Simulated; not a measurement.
A series of calculations on CH$_{7}$OSi

Part 1: Relaxation

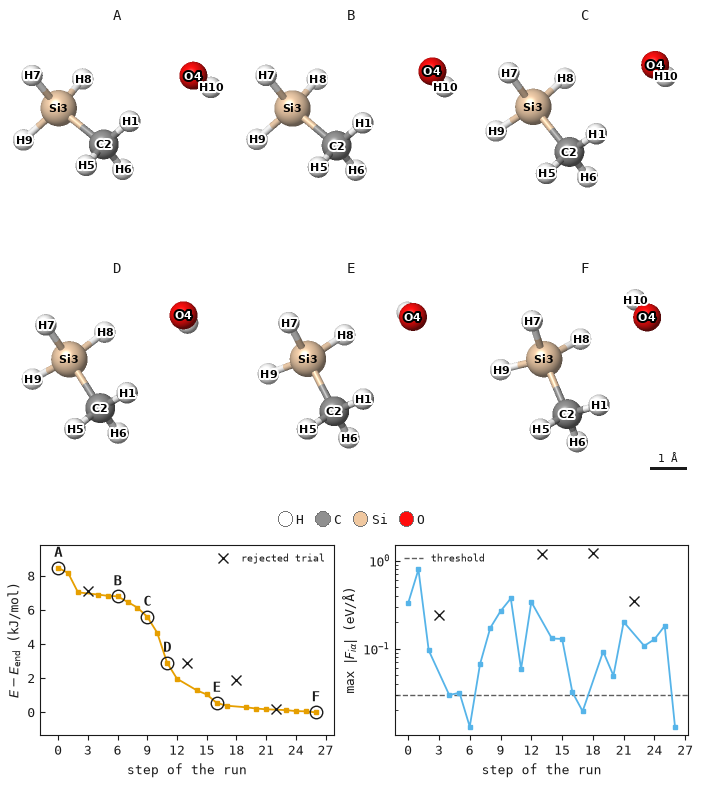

Frames of a relaxation of CH7OSi (multiplicity 2), marked on the history of the run. Style: ball-and-stick. Shown at a tilt.

The run was meant to prepare an end point of a later path (reaction) calculation, from a guessed geometry; whether the relaxed structure still is that end point isn't judged here.

Theory: UKS r2SCANh/6-31G*. Settings: collinear spin; force threshold 0.03 eV/Å; at most 50 steps.

Question: What happens along the run?

Answer: H10 moves most after the best rigid fit: 1.74 Å. Largest moves by element: H 1.74 Å, O 0.69 Å, Si 0.52 Å, C 0.49 Å. Some distances before and after: H1–C2 1.082 → 1.093 Å, C2–Si3 1.884 → 1.874 Å. The energy falls by 8.47 kJ/mol in 22 accepted moves (26 points after the start). Largest force component: 0.33 eV/Å at the start, 0.013 eV/Å at the end. The line search rejected the trial steps at points 3, 13, 18, 22 of the run, counted from 0. The forces were under the threshold at step 4 (counted from 0), but the run went on from there. The run took 4.9 min on 2 threads of Arm Neoverse V2, on a shared host, peak memory 0.22 GiB. From step 0 to 6: O4 moves most (0.19 Å), energy −1.67 kJ/mol. From step 6 to 9: H10 moves most (0.57 Å), energy −1.20 kJ/mol. From step 9 to 11: H10 moves most (0.39 Å), energy −2.69 kJ/mol. From step 11 to 16: H10 moves most (0.50 Å), energy −2.34 kJ/mol. From step 16 to 26: H10 moves most (0.43 Å), energy −0.56 kJ/mol.

Limits of the set-up: the start holds two separate molecules, 2.3 Å apart at their closest, whose relative position is a soft coordinate and is computed without a dispersion correction.

Part 2: Relaxation

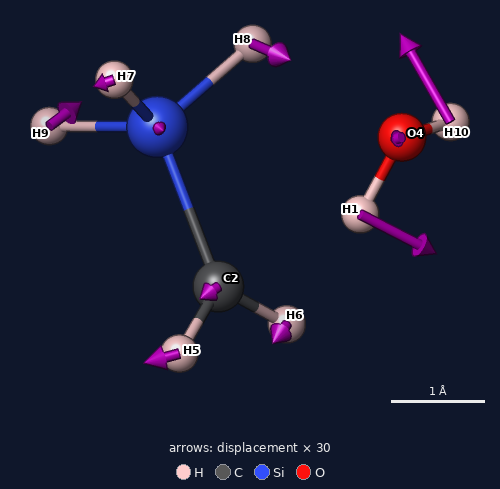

This is a relaxation of CH₇OSi (multiplicity 2). The starting structure is drawn; purple arrows show the displacements, magnified 30 times. The two geometries are superimposed by the best rigid fit.

A ball-and-stick model, seen at a tilt.

The run was meant to prepare an end point of a later path (reaction) calculation, from a guessed geometry; whether the relaxed structure still is that end point isn't judged here.

These are results of UKS r2SCANh/6-31G* in the program, not measurements. Set-up: collinear spin; force threshold 0.03 eV/Å; at most 50 steps.

**Atoms of which element are displaced furthest, and by how much?**

Hydrogen: up to 0.038 Å, against 0.009 Å for carbon.

**What did the optimiser do to the structure, and how much energy did it gain?**

The energy falls by less than 0.0005 eV in 2 accepted moves (3 points after the start). Largest force component: 0.041 eV/Å at the start, 0.018 eV/Å at the end. The line search rejected the trial step at point 1 of the run, counted from 0. The largest move after the best rigid fit is that of an H atom, 0.038 Å. By element the largest moves are H 0.038 Å, C 0.009 Å, O 0.006 Å, Si 0.004 Å. Cost: 15 s on 2 threads of Arm Neoverse V2 (shared host), peak memory 0.2 GiB.

Limits of the set-up: the start holds two separate molecules, 2.4 Å apart at their closest, whose relative position is a soft coordinate and is computed without a dispersion correction.

Part 3: Path

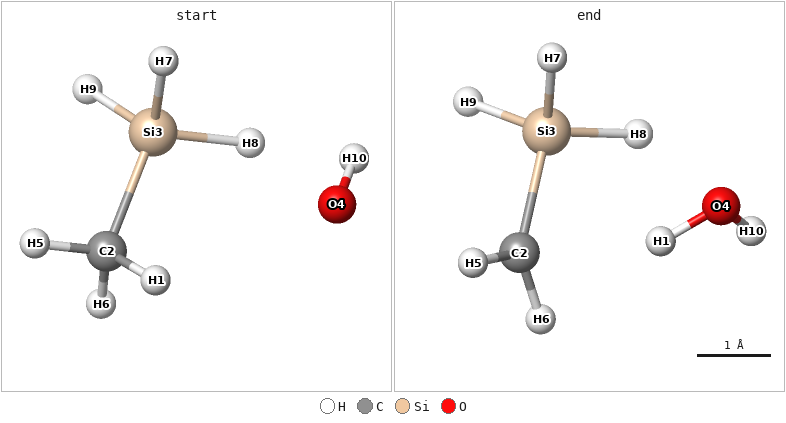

The two relaxed end points of a path for CH7OSi (multiplicity 2), made up of CH6Si and HO. The picture is a ball-and-stick view, seen at a tilt.

All numbers below come from UKS r2SCANh/6-31G*.

Settings: 9 movable images; climbing image; force threshold 0.05 eV/Å; iteration limit 34.

Start:
```xyz
10

H    -1.3349   -0.7803    0.0786
C    -0.5879   -0.9120   -0.7089
Si    0.7963    0.3311   -0.4842
O    -1.0651    0.8778    2.3198
H    -1.0801   -0.7795   -1.6770
H    -0.2100   -1.9375   -0.6600
H     0.2859    1.7295   -0.5101
H     1.4910    0.1349    0.8230
H     1.8275    0.2007   -1.5507
H    -0.1226    1.1350    2.3694
```

End:
```xyz
10

H    -1.4728    0.1025    1.0361
C    -0.3226   -0.9055   -0.7837
Si    0.9786    0.4107   -0.6558
O    -1.2314    0.6735    1.7797
H    -1.1827   -0.8126   -1.4431
H    -0.2206   -1.8803   -0.3118
H     0.3879    1.7609   -0.8143
H     1.6978    0.3003    0.6399
H     1.9902    0.2259   -1.7397
H    -0.6244    0.1247    2.2926
```

Q: Predict the minimum-energy path and its barrier.

A: Forward barrier 4.7 kcal/mol, backward barrier 15.6 kcal/mol, with image 7 at the top; the reaction energy is −10.9 kcal/mol. A hydrogen atom shifts from one atom to another. Breaking: H1–C2 (1.09 → 1.22 at the top → 2.38 Å). Forming: H1–O4 (2.80 → 1.32 at the top → 0.97 Å). The band is converged.

Energies of the converged images:

```csv
image,path (Å),E (kcal/mol)
0,0.00,0.0
1,0.39,0.1
2,0.77,0.2
3,1.16,0.5
4,1.54,0.7
5,1.93,1.0
6,2.31,2.1
7,2.70,4.7
8,3.13,-8.3
9,3.57,-10.5
10,4.00,-10.9
```

The geometry at the top of the path:

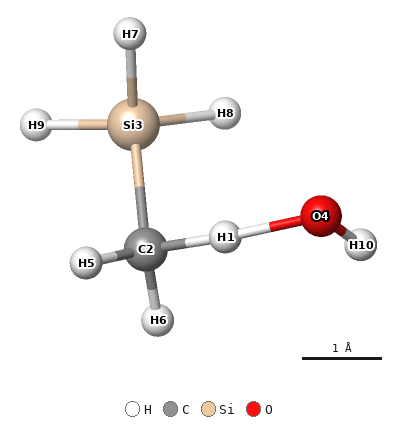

Limits of the set-up: the start holds two separate molecules, 2.4 Å apart at their closest, whose relative position is a soft coordinate and is computed without a dispersion correction.

Cost: 19 min on 2 threads of Arm Neoverse V2 (shared host), peak memory 0.22 GiB.
